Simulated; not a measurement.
**Run report: BN, frequency calculation**

System: BN (boron nitride), multiplicity 3.
Method: HF/3-21G, UHF.

The geometry was optimised with HF/3-21G. Figures and captions count atoms from 1; the log counts them from 0 in places.

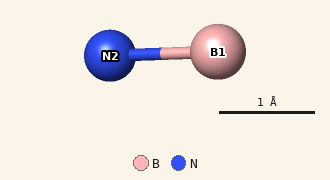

*The input geometry (ball-and-stick view, seen at a tilt; atoms are numbered from 1 in the order of the input).*

Input:
```yaml
crystal:
  periodic: [false, false, false]
  atoms:
    - {symbol: B, position_ang: [-0.000000, 0.000000, -0.024986]}
    - {symbol: N, position_ang: [0.000000, -0.000000, 1.293416]}
basis:
  gaussian: {orbitals: 3-21G.json}
magnetization: {spin_polarized: true, initial_magnetization: 2}
hamiltonian: {xc: hf}
phonons: {temperatures: {t_min: 298.15, t_max: 298.15, t_step: 1}}
```

Run on 1 thread of Arm Neoverse V1, 24 GiB of memory available, shared host.

Command:
```bash
dft run in.yaml --threads 1 --pin off --max-ram 3480MiB --events-out events.jsonl --progress --plain --runs-dir runs
```

The program's output:
```
Functional definition: HF
  name "HF"
  exchange = exact_x
  correlation = 0
282 factors; integrals over basis functions are off by at most 1.2e-4 eV
mean field evaluation 1: about -2135.6943 eV, gradient 1.3e1 eV
mean field evaluation 2: about -2135.6958 eV, gradient 1.3e1 eV
mean field evaluation 4: about -2136.8358 eV, gradient 2.4e0 eV
mean field evaluation 8: about -2137.1929 eV, gradient 1.0e0 eV
mean field evaluation 16: about -2137.2717 eV, gradient 1.7e-5 eV
mean field evaluation 32: about -2135.9124 eV, gradient 9.4e-1 eV
mean field evaluation 64: about -2135.7695 eV, gradient 6.4e-1 eV
mean field evaluation 96: about -2137.2427 eV, gradient 7.3e-1 eV
mean field -2137.27170256 eV, -78.5432863744 hartree, gradient 1.8e-5 eV, S^2 2.075985; 1 other end points of the search recorded, 0 dependent functions left out
the calculation of the forces begins
reference -2137.27170256 eV, -78.5432863744 hartree; 7, 5 occupied and 11, 13 virtual orbitals, 282 factors
these checks for a lower state are left out or cut short: stability, starts, cluster_reference, orbital_swaps, neighbouring_geometries, increment
282 factors; integrals over basis functions are off by at most 1.2e-4 eV
mean field -2137.27170256 eV, -78.5432863744 hartree, gradient 1.4e-6 eV, S^2 2.075987; 0 other end points of the search recorded, 0 dependent functions left out
the calculation of the forces begins
reference -2137.27170256 eV, -78.5432863744 hartree; 7, 5 occupied and 11, 13 virtual orbitals, 282 factors
these checks for a lower state are left out or cut short: stability, starts, cluster_reference, orbital_swaps, neighbouring_geometries, increment
282 factors; integrals over basis functions are off by at most 1.2e-4 eV
mean field -2137.27170256 eV, -78.5432863744 hartree, gradient 1.4e-6 eV, S^2 2.075987; 0 other end points of the search recorded, 0 dependent functions left out
the calculation of the forces begins
reference -2137.27170256 eV, -78.5432863744 hartree; 7, 5 occupied and 11, 13 virtual orbitals, 282 factors
these checks for a lower state are left out or cut short: stability, starts, cluster_reference, orbital_swaps, neighbouring_geometries, increment
282 factors; integrals over basis functions are off by at most 1.2e-4 eV
mean field evaluation 128: about -2137.2688 eV, gradient 7.4e-2 eV
mean field -2137.27170256 eV, -78.5432863744 hartree, gradient 2.6e-6 eV, S^2 2.075987; 0 other end points of the search recorded, 0 dependent functions left out
the calculation of the forces begins
reference -2137.27170256 eV, -78.5432863744 hartree; 7, 5 occupied and 11, 13 virtual orbitals, 282 factors
these checks for a lower state are left out or cut short: stability, starts, cluster_reference, orbital_swaps, neighbouring_geometries, increment
282 factors; integrals over basis functions are off by at most 1.2e-4 eV
mean field -2137.27170256 eV, -78.5432863744 hartree, gradient 2.6e-6 eV, S^2 2.075987; 0 other end points of the search recorded, 0 dependent functions left out
the calculation of the forces begins
reference -2137.27170256 eV, -78.5432863744 hartree; 7, 5 occupied and 11, 13 virtual orbitals, 282 factors
these checks for a lower state are left out or cut short: stability, starts, cluster_reference, orbital_swaps, neighbouring_geometries, increment
282 factors; integrals over basis functions are off by at most 1.1e-4 eV
mean field -2137.27150775 eV, -78.5432792152 hartree, gradient 2.5e-6 eV, S^2 2.074173; 0 other end points of the search recorded, 0 dependent functions left out
the calculation of the forces begins
reference -2137.27150775 eV, -78.5432792152 hartree; 7, 5 occupied and 11, 13 virtual orbitals, 282 factors
these checks for a lower state are left out or cut short: stability, starts, cluster_reference, orbital_swaps, neighbouring_geometries, increment
282 factors; integrals over basis functions are off by at most 1.2e-4 eV
mean field -2137.27151118 eV, -78.5432793410 hartree, gradient 2.6e-6 eV, S^2 2.077855; 0 other end points of the search recorded, 0 dependent functions left out
the calculation of the forces begins
reference -2137.27151118 eV, -78.5432793410 hartree; 7, 5 occupied and 11, 13 virtual orbitals, 282 factors
these checks for a lower state are left out or cut short: stability, starts, cluster_reference, orbital_swaps, neighbouring_geometries, increment
282 factors; integrals over basis functions are off by at most 1.2e-4 eV
mean field evaluation 160: about -2137.2688 eV, gradient 7.3e-2 eV
mean field -2137.27170256 eV, -78.5432863744 hartree, gradient 1.4e-6 eV, S^2 2.075987; 0 other end points of the search recorded, 0 dependent functions left out
the calculation of the forces begins
reference -2137.27170256 eV, -78.5432863744 hartree; 7, 5 occupied and 11, 13 virtual orbitals, 282 factors
these checks for a lower state are left out or cut short: stability, starts, cluster_reference, orbital_swaps, neighbouring_geometries, increment
282 factors; integrals over basis functions are off by at most 1.2e-4 eV
mean field -2137.27170256 eV, -78.5432863744 hartree, gradient 1.4e-6 eV, S^2 2.075987; 0 other end points of the search recorded, 0 dependent functions left out
the calculation of the forces begins
reference -2137.27170256 eV, -78.5432863744 hartree; 7, 5 occupied and 11, 13 virtual orbitals, 282 factors
these checks for a lower state are left out or cut short: stability, starts, cluster_reference, orbital_swaps, neighbouring_geometries, increment
282 factors; integrals over basis functions are off by at most 1.2e-4 eV
mean field -2137.27170256 eV, -78.5432863744 hartree, gradient 2.6e-6 eV, S^2 2.075987; 0 other end points of the search recorded, 0 dependent functions left out
the calculation of the forces begins
reference -2137.27170256 eV, -78.5432863744 hartree; 7, 5 occupied and 11, 13 virtual orbitals, 282 factors
these checks for a lower state are left out or cut short: stability, starts, cluster_reference, orbital_swaps, neighbouring_geometries, increment
282 factors; integrals over basis functions are off by at most 1.2e-4 eV
mean field -2137.27170256 eV, -78.5432863744 hartree, gradient 2.6e-6 eV, S^2 2.075987; 0 other end points of the search recorded, 0 dependent functions left out
the calculation of the forces begins
reference -2137.27170256 eV, -78.5432863744 hartree; 7, 5 occupied and 11, 13 virtual orbitals, 282 factors
these checks for a lower state are left out or cut short: stability, starts, cluster_reference, orbital_swaps, neighbouring_geometries, increment
282 factors; integrals over basis functions are off by at most 1.2e-4 eV
mean field evaluation 192: about -2137.2686 eV, gradient 1.3e-1 eV
mean field -2137.27151118 eV, -78.5432793410 hartree, gradient 2.6e-6 eV, S^2 2.077855; 0 other end points of the search recorded, 0 dependent functions left out
the calculation of the forces begins
reference -2137.27151118 eV, -78.5432793410 hartree; 7, 5 occupied and 11, 13 virtual orbitals, 282 factors
these checks for a lower state are left out or cut short: stability, starts, cluster_reference, orbital_swaps, neighbouring_geometries, increment
282 factors; integrals over basis functions are off by at most 1.1e-4 eV
mean field -2137.27150775 eV, -78.5432792152 hartree, gradient 2.5e-6 eV, S^2 2.074173; 0 other end points of the search recorded, 0 dependent functions left out
the calculation of the forces begins
reference -2137.27150775 eV, -78.5432792152 hartree; 7, 5 occupied and 11, 13 virtual orbitals, 282 factors
Total energy: -2137.27170256 eV, -78.5432863744 hartree
Atom 0 at     0.000000     0.000000    -0.024986 Å, force     0.000000     0.000000    -0.000248 eV/Å
Atom 1 at     0.000000     0.000000     1.293416 Å, force    -0.000000    -0.000000     0.000248 eV/Å
Dipole moment:     0.000000     0.000000    -0.494431 e Å
Vibrations: 1659.54 cm⁻¹, zero-point energy 0.102878 eV
```

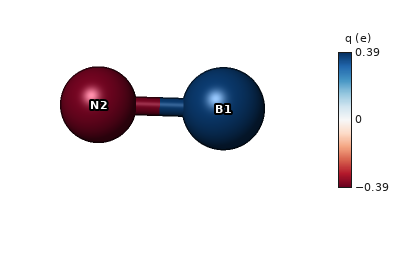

*Mulliken charges, as the colour of each atom (ball-and-stick view, seen at a tilt; atoms are numbered from 1 in the order of the input).*

By element: B +0.37 and N −0.37 e.

Results in brief:

| quantity | value |
| --- | --- |
| outcome | converged |
| total energy | −78.543286 hartree |
| basis functions | 18 |
| largest force | 0.000 eV/Å |
| ⟨S²⟩ | 2.076 |
| zero-point energy | 0.003781 hartree |
| dipole moment | 2.37 D |
| wavenumbers, lowest and highest | 1660 cm⁻¹ |
| wall time | 0.97 s |
| peak memory | 0.083 GiB |
